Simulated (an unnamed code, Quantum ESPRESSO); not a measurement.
# Tuning the work function of Ir(111), part 6 of 7

Wanted: work-function changes of Ir(111) along a row of adsorbates.

Quantum ESPRESSO 7.5; plane-wave DFT, LDA, GBRV ultrasoft pseudopotentials; geometry by the unnamed code with PAW datasets.

So far. Step 8 (Geometry from the unnamed code, Au overlayer): The relaxation lowers the energy by 23 meV an atom. Held were the atoms numbered 1, 2 and 3; the forces quoted are those on the free ones. Step 9 (Self-consistent run, Au overlayer): More iterations help only where the error still falls; otherwise the mixing, the start or the set-up has to change.

**10. Geometry from the unnamed code, Pd overlayer**

Level of this step: plane-wave DFT, PBE, unnamed-code PAW (unnamed code).

System of this step: Ir(111), 5 layers, one monolayer of Pd on fcc sites. The cell holds 6 atoms: 5 Ir and 1 Pd. Its edges and angles: a = 2.715 Å, b = 2.715 Å, c = 27.868 Å, α = 90.0°, β = 90.0°, γ = 60.0°. It derives from Ir. Vacuum lies along c.

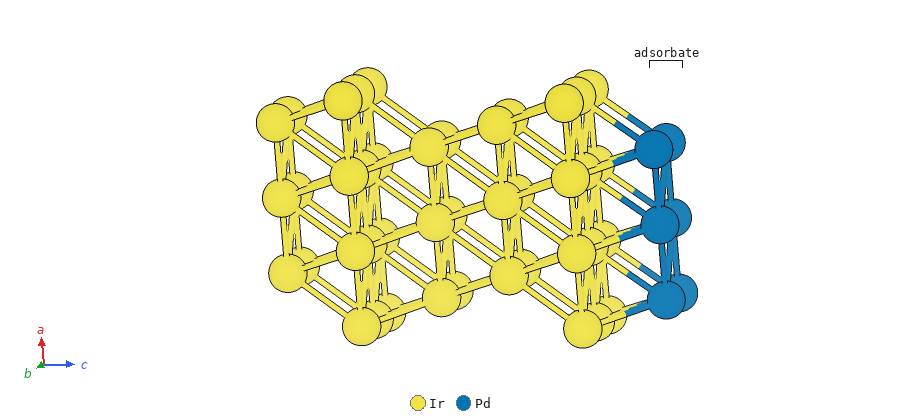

The cell of this step (iridium yellow, palladium blue). 3×2×1 cells are drawn. Some periodic images of atoms are drawn too.

File input.yaml:

```yaml
crystal:
  lattice:
    - [2.7152900398, 0.0, 0.0]
    - [1.3576450199, 2.3515101531, 0.0]
    - [0.0, 0.0, 27.8681001348]
  atoms:
    - { symbol: Ir, position: [0.6666666667, 0.6666666667, 0.2978315694] }
    - { symbol: Ir, position: [0.0, 0.0, 0.3773857917] }
    - { symbol: Ir, position: [0.3333333333, 0.3333333333, 0.4569400141] }
    - { symbol: Ir, position: [0.6666666667, 0.6666666667, 0.5364942364] }
    - { symbol: Ir, position: [0.0, 0.0, 0.6160484587] }
    - { symbol: Pd, position: [0.3333333333, 0.3333333333, 0.6992977648] }
kpoints:
  mp_grid: { grid: [12, 12, 1] }
hamiltonian:
  xc: pbe
scf:
  occupations: { method: fermi_dirac, width: 0.1 }
  convergence: { dr2_threshold: 1.0e-08 }
efield:
  axis: 3
  dipole_correction: true
  ramp_position: 0.97
  ramp_width: 0.04
relax:
  f_tol: 0.01
  constraints: [{ sites: [0, 1, 2] }]
output:
  write_potential: true
  write_density: true
  volumetric_format: npy
```

Launch:

```bash
$ dft run input.yaml --threads 4 --pin off --max-ram 8192MiB --backend cpu --events-out ev --progress --plain --runs-dir out
```

Numbers of over 12 decimals in the logs are rounded to 6 here.

The log of the run:

```text
[...]
Crystal: 6 atoms, lattice volume = 177.939 Å³
Basis set: ecut = 420 eV, 3519 PW (Γ), exchange–correlation on 40×40×384 points (8 copies of the dense FFT grid, shifted against one another)
Bands: 62, of which v1, the nominal top of the filled ones, is band 52 counted from 1 (51 counted from 0)
Symmetry: 6 space group operations
[...]
atoms:
    - { symbol: Ir, position: [0.666667, 0.666667, 0.2978315694] }
    - { symbol: Ir, position: [0.0, 0.0, 0.377386] }
    - { symbol: Ir, position: [0.333333, 0.333333, 0.4569400141] }
    - { symbol: Ir, position: [0.666667, 0.666667, 0.537834] }
    - { symbol: Ir, position: [5.557031741008682e-19, 0, 0.616471] }
    - { symbol: Pd, position: [0.333333, 0.333333, 0.699047] }
[key lines of the parts left out:]
SCF converged after 8 iterations
Free energy (F): -66647.981859 eV
Fermi energy:    9.166634 eV
Dipole field:    D = 0.018572 V/Å  (p = 0.018263 e·Å, saw-weighted, corrected)
Work function:   Φ+ = 4.9937 eV   Φ− = 5.5113 eV
```

Run time: 13 s. Hardware: 4 threads of Arm Neoverse V2, shared host; peak memory 0.58 GiB.

The steps of the relaxation:

| step | energy less that of the first step (eV) | largest force component (eV/Å) |
| --- | --- | --- |
| 1 | 0.0000 | 0.5458 |
| 2 | 0.0009 | 0.5044 |
| 3 | -0.0102 | 0.0081 |

Relaxation step 2 was tried and not accepted.

Forces are held to the 6 operations that the run works with; a distortion that breaks them can't arise in this run.

The atoms that moved most (Å):

| atom | dx | dy | dz | length |
| --- | --- | --- | --- | --- |
| Ir4 | 0.000 | 0.000 | 0.037 | 0.037 |
| Ir5 | 0.000 | 0.000 | 0.012 | 0.012 |
| Pd6 | 0.000 | 0.000 | -0.007 | 0.007 |

Final coordinates:

```cif
data_structure
_symmetry_space_group_name_H-M 'P 1'
_symmetry_Int_Tables_number 1
_cell_length_a 2.7153
_cell_length_b 2.7153
_cell_length_c 27.8681
_cell_angle_alpha 90.000
_cell_angle_beta 90.000
_cell_angle_gamma 60.000
_cell_volume 177.94
loop_
_atom_site_label
_atom_site_type_symbol
_atom_site_fract_x
_atom_site_fract_y
_atom_site_fract_z
_atom_site_occupancy
Ir1 Ir 0.66667 0.66667 0.29783 1
Ir2 Ir 0.00000 0.00000 0.37739 1
Ir3 Ir 0.33333 0.33333 0.45694 1
Ir4 Ir 0.66667 0.66667 0.53783 1
Ir5 Ir 0.00000 0.00000 0.61647 1
Pd6 Pd 0.33333 0.33333 0.69905 1
```

The relaxation lowers the energy by 2 meV an atom. Held were the atoms numbered 1, 2 and 3; the forces quoted are those on the free ones.

This step gave:

* free energy: -66647.9819 eV
* energy at zero smearing: -66647.8762 eV
* smearing term TS: 0.2114 eV
* Fermi energy: 9.167 eV
* work function of the upper face: 4.994 eV
* work function of the lower face: 5.511 eV
* dipole along the normal: 0.01826 e·Å

**11. Self-consistent run, Pd overlayer**

Level of this step: plane-wave DFT, LDA, GBRV ultrasoft pseudopotentials (Quantum ESPRESSO 7.5).

File Pd.esm.in:

```
&control
  prefix = 'Pd.esm'
  outdir = './out'
  pseudo_dir = './pseudo'
  calculation = 'scf'
  tprnfor = .true.
/
&system
  ibrav = 0
  nat = 6
  ntyp = 2
  ecutwfc = 40
  ecutrho = 200
  occupations = 'smearing'
  smearing = 'mv'
  degauss = 0.02
  assume_isolated = 'esm'
  esm_bc = 'bc1'
/
&electrons
  conv_thr = 1e-07
  mixing_beta = 0.4
  electron_maxstep = 120
  mixing_mode = 'local-TF'
/
ATOMIC_SPECIES
  Ir  192.2170  ir_lda_v1.2.uspp.F.UPF
  Pd  106.4200  pd_lda_v1.4.uspp.F.UPF
CELL_PARAMETERS angstrom
  2.71529003979442 0.00000000000000 0.00000000000000
  1.35764501989721 2.35151015310483 0.00000000000000
  0.00000000000000 0.00000000000000 27.86810013480000
ATOMIC_POSITIONS crystal
  Ir  0.666666666667 0.666666666667 -0.200607716636
  Ir  0.000000000000 0.000000000000 -0.121053494336
  Ir  0.333333333333 0.333333333333 -0.041499271936
  Ir  0.666666666667 0.666666666667 0.039394726823
  Ir  0.000000000000 -0.000000000000 0.118031522319
  Pd  0.333333333333 0.333333333333 0.200607716636
K_POINTS automatic
  12 12 1 0 0 0
```

Launch:

```bash
$ OMP_NUM_THREADS=1 mpirun -n 4 pw.x -nk 4 -in Pd.esm.in > Pd.esm.out
```

The log of the run:

```text
[banner, memory and clock lines left out]
Program PWSCF v.7.5 starts

          URL

     Message from routine setup:
     using ibrav=0 with symmetry is DISCOURAGED, use correct ibrav instead

     G-vector sticks info

     bravais-lattice index     =            0
     lattice parameter (alat)  =       5.1312  a.u.
     unit-cell volume          =    1200.7900 (a.u.)^3
     number of atoms/cell      =            6
     number of atomic types    =            2
     number of electrons       =        91.00
     number of Kohn-Sham states=           55
     kinetic-energy cutoff     =      40.0000  Ry
     charge density cutoff     =     200.0000  Ry
     scf convergence threshold =      1.0E-07
     mixing beta               =       0.4000
     number of iterations used =            8  local-TF  mixing
     Exchange-correlation=  SLA  PZ   NOGX NOGC
                           (   1   1   0   0   0   0   0)

     Effective Screening Medium Method
     Boundary Conditions: Vacuum-Slab-Vacuum
     total charge in unit cell        =   0.0000
     grid points for fit at edges     =        4

     celldm(1)=   5.131155  celldm(2)=   0.000000  celldm(3)=   0.000000
     celldm(4)=   0.000000  celldm(5)=   0.000000  celldm(6)=   0.000000

     crystal axes: (cart. coord. in units of alat)
               a(1) = (   1.000000   0.000000   0.000000 )
               a(2) = (   0.500000   0.866025   0.000000 )
               a(3) = (   0.000000   0.000000  10.263397 )

     reciprocal axes: (cart. coord. in units 2 pi/alat)
               b(1) = (  1.000000 -0.577350  0.000000 )
               b(2) = (  0.000000  1.154701  0.000000 )
               b(3) = (  0.000000  0.000000  0.097434 )

     PseudoPot. # 1 for Ir read from file:
     ./pseudo/ir_lda_v1.2.uspp.F.UPF
     Pseudo is Ultrasoft + core correction, Zval = 15.0
     Generated by new atomic code, or converted to UPF format
     Using radial grid of  983 points,  7 beta functions with:
                l(1) =   0
                l(2) =   0
                l(3) =   1
                l(4) =   1
                l(5) =   1
                l(6) =   2
                l(7) =   2
     Q(r) pseudized with  8 coefficients,  rinner =    1.400   1.400   1.400
                                                       1.400   1.400

     PseudoPot. # 2 for Pd read from file:
     ./pseudo/pd_lda_v1.4.uspp.F.UPF
     Pseudo is Ultrasoft + core correction, Zval = 16.0
     Generated by new atomic code, or converted to UPF format
     Using radial grid of  887 points,  6 beta functions with:
                l(1) =   0
                l(2) =   0
                l(3) =   1
                l(4) =   1
                l(5) =   2
                l(6) =   2
     Q(r) pseudized with  8 coefficients,  rinner =    1.130   1.130   1.130
                                                       1.130   1.130

     atomic species   valence    mass     pseudopotential
     Ir               15.00   192.21700     Ir( 1.00)
     Pd               16.00   106.42000     Pd( 1.00)

      6 Sym. Ops. (no inversion) found

   Cartesian axes

     site n.     atom                  positions (alat units)
         1        Ir     tau(   1) = (   1.0000000   0.5773503  -2.0589167  )
         2        Ir     tau(   2) = (   0.0000000   0.0000000  -1.2424201  )
         3        Ir     tau(   3) = (   0.5000000   0.2886751  -0.4259235  )
         4        Ir     tau(   4) = (   1.0000000   0.5773503   0.4043237  )
         5        Ir     tau(   5) = (   0.0000000   0.0000000   1.2114044  )
         6        Pd     tau(   6) = (   0.5000000   0.2886751   2.0589167  )

     number of k points=    19  Marzari-Vanderbilt smearing, width (Ry)=  0.0200
                       cart. coord. in units 2pi/alat
        k(    1) = (   0.0000000   0.0000000   0.0000000), wk =   0.0138889
        k(    2) = (   0.0000000   0.0962250   0.0000000), wk =   0.0833333
        k(    3) = (   0.0000000   0.1924501   0.0000000), wk =   0.0833333
        k(    4) = (   0.0000000   0.2886751   0.0000000), wk =   0.0833333
        k(    5) = (   0.0000000   0.3849002   0.0000000), wk =   0.0833333
        k(    6) = (   0.0000000   0.4811252   0.0000000), wk =   0.0833333
        k(    7) = (   0.0000000  -0.5773503   0.0000000), wk =   0.0416667
        k(    8) = (   0.0833333   0.1443376   0.0000000), wk =   0.0833333
        k(    9) = (   0.0833333   0.2405626   0.0000000), wk =   0.1666667
        k(   10) = (   0.0833333   0.3367877   0.0000000), wk =   0.1666667
        k(   11) = (   0.0833333   0.4330127   0.0000000), wk =   0.1666667
        k(   12) = (   0.0833333  -0.6254628   0.0000000), wk =   0.1666667
        k(   13) = (   0.1666667   0.2886751   0.0000000), wk =   0.0833333
        k(   14) = (   0.1666667   0.3849002   0.0000000), wk =   0.1666667
        k(   15) = (   0.1666667  -0.6735753   0.0000000), wk =   0.1666667
        k(   16) = (   0.1666667  -0.5773503   0.0000000), wk =   0.0833333
        k(   17) = (   0.2500000  -0.7216878   0.0000000), wk =   0.0833333
        k(   18) = (   0.2500000  -0.6254628   0.0000000), wk =   0.1666667
        k(   19) = (   0.3333333  -0.5773503   0.0000000), wk =   0.0277778

     Dense  grid:    57507 G-vectors     FFT dimensions: (  24,  24, 240)

     Smooth grid:    41127 G-vectors     FFT dimensions: (  24,  24, 216)

     Initial potential from superposition of free atoms

     starting charge      87.9999, renormalised to      91.0000

     negative rho (up, down):  1.915E+00 0.000E+00
     Starting wfcs are   72 randomized atomic wfcs

     Self-consistent Calculation

     iteration #  1     ecut=    40.00 Ry     beta= 0.40
     Davidson diagonalization with overlap
     ethr =  1.00E-02,  avg # of iterations =  1.8

     negative rho (up, down):  1.808E+00 0.000E+00

     total energy              =   -1107.05484938 Ry
     estimated scf accuracy    <     153.76778153 Ry

     iteration #  2     ecut=    40.00 Ry     beta= 0.40
     Davidson diagonalization with overlap
     ethr =  1.00E-02,  avg # of iterations =  1.0

     negative rho (up, down):  1.696E+00 0.000E+00

     total energy              =   -1108.13030842 Ry
     estimated scf accuracy    <       5.20287692 Ry

     iteration #  3     ecut=    40.00 Ry     beta= 0.40
     Davidson diagonalization with overlap
     ethr =  5.72E-03,  avg # of iterations =  1.0

     negative rho (up, down):  1.577E+00 0.000E+00

     total energy              =   -1107.67639439 Ry
     estimated scf accuracy    <       1.94849486 Ry

[...]
-55.5719 -55.4727 -55.4472 -55.3653 -55.3548 -55.3236 -55.2886 -55.1532
   -55.1372 -55.0905 -55.0815 -55.0120 -54.9681 -54.9402 -54.8576 -54.7567
   -54.6257 -54.5909 -14.5895 -13.8152 -12.7465 -12.1999 -11.8863 -11.1008
   -10.8067 -10.5655 -10.4847 -10.1786  -9.9706  -9.7198  -9.3810  -9.1943
    -8.9558  -8.8580  -8.7584  -8.5378  -8.2313  -8.0444  -7.8562  -7.7731
    -7.6777  -7.5021  -7.3674  -7.1780  -6.9843  -6.7509  -6.4271  -6.2475
    -5.8700  -5.5956  -5.0961  -4.8198  -3.7192  -2.2851  -0.9018

          k = 0.0833 0.3368 0.0000 (  5140 PWs)   bands (ev):

   -55.5574 -55.5383 -55.4972 -55.4373 -55.4223 -55.3813 -55.3443 -55.2387
   -55.1949 -55.1491 -55.1285 -55.0831 -55.0068 -54.9538 -54.8980 -54.8867
   -54.6332 -54.6169 -13.6202 -13.0768 -12.4747 -12.0522 -11.7084 -11.5204
   -11.1063 -10.7247 -10.3995 -10.2086  -9.9128  -9.7639  -9.3273  -9.1052
    -9.0022  -8.8745  -8.6744  -8.4933  -8.1331  -7.9445  -7.5091  -7.4071
    -7.1387  -6.9365  -6.6359  -6.4794  -6.2476  -5.9415  -5.7741  -5.5998
    -5.4502  -5.2794  -4.9683  -4.2651  -2.8551  -1.2786   0.4619

          k = 0.0833 0.4330 0.0000 (  5165 PWs)   bands (ev):

   -55.6361 -55.6172 -55.5666 -55.5351 -55.4388 -55.4038 -55.3487 -55.2843
   -55.2333 -55.1980 -55.1848 -55.1104 -55.0402 -54.9886 -54.9650 -54.9323
   -54.6690 -54.6101 -13.1861 -12.8148 -12.6054 -12.3097 -12.1525 -11.7615
   -11.5318 -10.8284 -10.5090 -10.0542  -9.5761  -9.5089  -9.2663  -9.0264
    -8.9588  -8.6861  -8.2920  -7.9532  -7.4985  -7.3590  -7.1299  -6.8656
    -6.3796  -6.1828  -6.0304  -5.9205  -5.4795  -5.2023  -5.0858  -4.7105
    -4.5623  -4.3025  -4.1920  -3.4122  -1.8742  -0.2690   1.4814

          k = 0.0833-0.6255 0.0000 (  5147 PWs)   bands (ev):

   -55.6963 -55.6674 -55.6311 -55.5821 -55.4653 -55.4172 -55.3268 -55.2917
   -55.2532 -55.2261 -55.2100 -55.1299 -55.0628 -55.0365 -54.9715 -54.9528
   -54.6896 -54.6062 -13.1619 -13.0120 -12.5848 -12.5090 -12.3761 -11.9208
   -11.7477 -10.9106 -10.5637 -10.1357  -9.8052  -9.4204  -9.1945  -9.0959
    -8.6118  -8.4212  -8.0009  -7.4959  -7.3688  -6.6583  -6.4408  -6.2722
    -5.8624  -5.6490  -5.2693  -5.1425  -5.1113  -4.9011  -4.7230  -4.3677
    -3.5904  -2.8608  -2.5661  -2.2662  -1.2867  -0.3131   1.3083

          k = 0.1667 0.2887 0.0000 (  5123 PWs)   bands (ev):

   -55.5407 -55.5263 -55.4771 -55.4210 -55.3942 -55.3869 -55.3445 -55.2298
   -55.2057 -55.1446 -55.1068 -55.0723 -55.0210 -54.9527 -54.9065 -54.8555
   -54.6435 -54.6174 -13.6228 -13.0444 -12.2228 -11.5353 -11.3821 -11.2045
   -11.0260 -10.9846 -10.6503 -10.3360 -10.2213  -9.8768  -9.5577  -9.4577
    -9.2768  -9.0987  -8.8291  -8.4407  -8.2369  -8.0755  -7.7753  -7.6074
    -7.2866  -6.8786  -6.7718  -6.6722  -6.2717  -5.8450  -5.7098  -5.6512
    -5.4514  -5.3382  -5.0958  -4.2211  -2.8862  -1.3340   0.4365

          k = 0.1667 0.3849 0.0000 (  5131 PWs)   bands (ev):

   -55.5967 -55.5678 -55.5186 -55.4941 -55.4384 -55.4210 -55.3496 -55.2782
   -55.2639 -55.2103 -55.1572 -55.1056 -55.0679 -54.9750 -54.9499 -54.9434
   -54.6998 -54.6103 -12.8025 -12.4981 -12.1882 -11.8037 -11.5870 -11.3344
   -11.0669 -10.7088 -10.5244 -10.2532 -10.0595  -9.7371  -9.5886  -9.5299
    -9.2215  -8.9487  -8.6142  -8.4980  -8.2548  -7.9419  -7.5437  -7.3053
    -7.1620  -6.9010  -6.3914  -6.2888  -5.6505  -5.0776  -5.0416  -4.6873
    -4.3382  -4.1778  -3.9912  -3.1962  -1.7801  -0.2388   1.7296

          k = 0.1667-0.6736 0.0000 (  5148 PWs)   bands (ev):

   -55.6471 -55.6287 -55.5782 -55.5394 -55.4565 -55.4324 -55.3501 -55.3013
   -55.2888 -55.2622 -55.1947 -55.1269 -55.1023 -55.0054 -55.0014 -54.9670
   -54.7423 -54.6051 -12.6465 -12.5571 -12.0764 -11.9783 -11.8700 -11.5036
   -11.2183 -10.8004 -10.4509 -10.2215  -9.9588  -9.6649  -9.4507  -9.1195
    -8.9076  -8.7475  -8.3584  -8.2195  -7.6867  -7.5357  -7.4694  -7.0129
    -6.5297  -6.3862  -6.1154  -6.0299  -5.4312  -4.9003  -4.7739  -4.3655
    -2.9082  -2.6446  -2.3503  -1.5717  -0.3138   1.1325   1.3015

          k = 0.1667-0.5774 0.0000 (  5127 PWs)   bands (ev):

   -55.6694 -55.6483 -55.6041 -55.5544 -55.4664 -55.4425 -55.3310 -55.3249
   -55.2938 -55.2780 -55.2079 -55.1273 -55.1218 -55.0233 -55.0151 -54.9722
   -54.7580 -54.6032 -12.6678 -12.6477 -12.0868 -12.0404 -11.9514 -11.5729
   -11.2457 -10.8023 -10.4725 -10.2985 -10.0719  -9.5474  -9.3659  -9.0812
    -8.7600  -8.5534  -8.4090  -8.0009  -7.5545  -7.2138  -7.1091  -6.8523
    -6.1947  -6.0496  -5.7967  -5.4834  -5.2960  -5.1057  -4.8586  -4.5542
    -1.8669  -1.4180  -1.0294  -0.7651  -0.4251  -0.1316   1.3088

          k = 0.2500-0.7217 0.0000 (  5131 PWs)   bands (ev):

   -55.6193 -55.5957 -55.5427 -55.5143 -55.4755 -55.4283 -55.3781 -55.3197
   -55.3107 -55.2556 -55.1741 -55.1557 -55.1081 -55.0352 -54.9753 -54.9661
   -54.7773 -54.6046 -12.2480 -12.2064 -11.8749 -11.7151 -11.3312 -11.1693
   -10.9070 -10.7229 -10.4762 -10.2587 -10.0780  -9.9009  -9.7376  -9.3536
    -9.2759  -8.7207  -8.5960  -8.3935  -8.2264  -7.8539  -7.6554  -7.2541
    -7.1004  -6.9435  -6.5605  -6.1375  -5.4564  -4.8593  -4.6952  -4.3789
    -2.6942  -2.6108  -2.2065  -1.3230  -0.0361   1.3184   2.2321

          k = 0.2500-0.6255 0.0000 (  5126 PWs)   bands (ev):

   -55.6232 -55.6020 -55.5511 -55.5187 -55.5047 -55.4429 -55.3984 -55.3730
   -55.3258 -55.2703 -55.1984 -55.1678 -55.1318 -55.0762 -54.9824 -54.9731
   -54.8342 -54.6013 -12.2189 -12.0434 -11.6788 -11.5456 -11.3438 -11.1405
   -10.9286 -10.7200 -10.5919 -10.2157 -10.1648  -9.7353  -9.5679  -9.2232
    -9.0613  -8.6992  -8.4791  -8.1736  -7.9907  -7.8938  -7.4932  -7.2305
    -6.9082  -6.6651  -6.2634  -5.8563  -5.4039  -5.1060  -4.9447  -4.6869
    -1.3892  -0.9402  -0.3112   0.0965   0.6352   1.0811   1.3086

          k = 0.3333-0.5774 0.0000 (  5085 PWs)   bands (ev):

   -55.5804 -55.5726 -55.5432 -55.5268 -55.4987 -55.4723 -55.4364 -55.4148
   -55.3258 -55.2806 -55.2086 -55.1749 -55.1264 -55.1215 -54.9754 -54.9367
   -54.9074 -54.5999 -11.8057 -11.7569 -11.7179 -11.2686 -11.1890 -11.1880
   -10.8659 -10.7944 -10.5264 -10.2076  -9.9850  -9.6670  -9.5464  -9.4336
    -9.0517  -8.6006  -8.5587  -8.3561  -8.3170  -7.4454  -7.4027  -7.2936
    -7.2101  -6.9525  -6.2658  -5.6641  -5.4396  -5.2254  -5.1943  -5.1163
    -0.3301  -0.2731  -0.0825   0.3445   0.5371   1.3651   1.7452

     the Fermi energy is    -5.6550 ev

!    total energy              =   -1108.06910758 Ry
     estimated scf accuracy    <          7.2E-09 Ry
     smearing contrib. (-TS)   =       0.00061167 Ry
     internal energy E=F+TS    =   -1108.06971925 Ry

     The total energy is F=E-TS. E is the sum of the following terms:
     one-electron contribution =   38326.87996878 Ry
     hartree contribution      =  -19176.47911677 Ry
     xc contribution           =    -282.22612545 Ry
     ewald contribution        =  -19976.24444582 Ry

     convergence has been achieved in  32 iterations

     negative rho (up, down):  1.626E+00 0.000E+00

     Forces acting on atoms (cartesian axes, Ry/au):

     atom    1 type  1   force =     0.00000000    0.00000000    0.03204762
     atom    2 type  1   force =     0.00000000    0.00000000   -0.00950083
     atom    3 type  1   force =     0.00000000    0.00000000    0.00255102
     atom    4 type  1   force =    -0.00000000   -0.00000000    0.00270048
     atom    5 type  1   force =     0.00000000    0.00000000   -0.00513817
     atom    6 type  2   force =     0.00000000    0.00000000   -0.02275572

     Total force =     0.040931     Total SCF correction =     0.000780

     XML data file, charge density, pseudopotentials, collected wavefunctions

Note: The following floating-point exceptions are signalling: IEEE_DIVIDE_BY_ZERO IEEE_UNDERFLOW_FLAG
Note: The following floating-point exceptions are signalling: IEEE_DIVIDE_BY_ZERO IEEE_UNDERFLOW_FLAG
Note: The following floating-point exceptions are signalling: IEEE_DIVIDE_BY_ZERO IEEE_UNDERFLOW_FLAG
Note: The following floating-point exceptions are signalling: IEEE_DIVIDE_BY_ZERO IEEE_UNDERFLOW_FLAG
```

Numbers from this step:

- free energy: -15076.0482 eV
- Fermi energy: -5.655 eV
- vacuum line at the lower end of the cell, over the Fermi level: 5.879 eV
- vacuum line at the upper end of the cell, over the Fermi level: 5.431 eV

The potential energy, planar mean oscillates, so the rows of the table below give means over windows of 2.27 Å about each position, cut where the curve ends. Its maxima inside the range that stand out by 2 % of the span (Å: eV): -4.5: -1.28, -2.2: -1.58, 0.0: -1.21, 2.2: -1.71, 4.5: 0.340. Its minima: -5.6: -26.4, -3.4: -26.9, -1.2: -26.7, 1.1: -26.8, 3.2: -26.6, 5.6: -12.5.

Electrostatic potential energy of an electron; zero at the Fermi level. The potential energy, planar mean by z; means over each step:

| z (Å) | potential energy, planar mean (eV) |
| --- | --- |
| -12.79 | 5.88 |
| -10.53 | 5.88 |
| -8.26 | 5.68 |
| -5.99 | -11.6 |
| -3.72 | -13.6 |
| -1.45 | -13.5 |
| 0.82 | -13.5 |
| 3.09 | -13.4 |
| 5.36 | -6.10 |
| 7.63 | 4.63 |
| 9.90 | 5.43 |
| 12.17 | 5.43 |

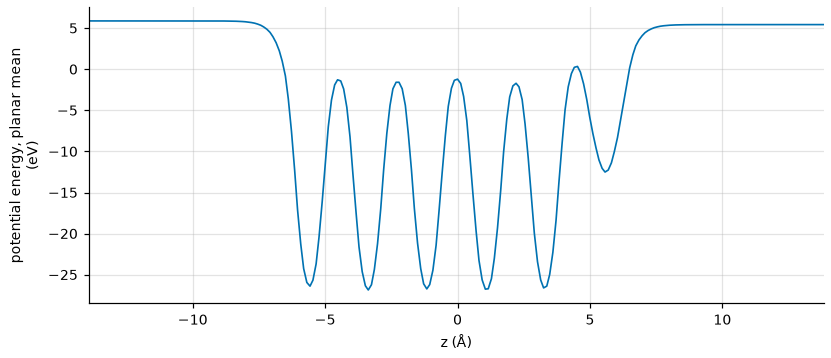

Potential energy, planar mean, plotted against z.

The covered face stands at 5.43 eV against 5.90 eV when clean.

Inside the slab this potential holds the local part of the pseudopotentials, which can be repulsive at the nuclei; only its value in the vacuum has a meaning of its own.

(Continued in part 7 of 7.)

[Logs are printed without paths, hosts, clocks, repeated set-up lines and the standing remarks that a program may print on its own settings, such as how far it seeks lower states.]

[Hosts, paths, dates, database ids (printed as entryN), source tags and the programs' standing remarks are cut or masked in the printed files.]

[Maps of the electrostatic potential energy from the unnamed code leave out the sawtooth potential of an applied field or a dipole correction, so their vacuum need not be flat; planar profiles and work functions include it.]
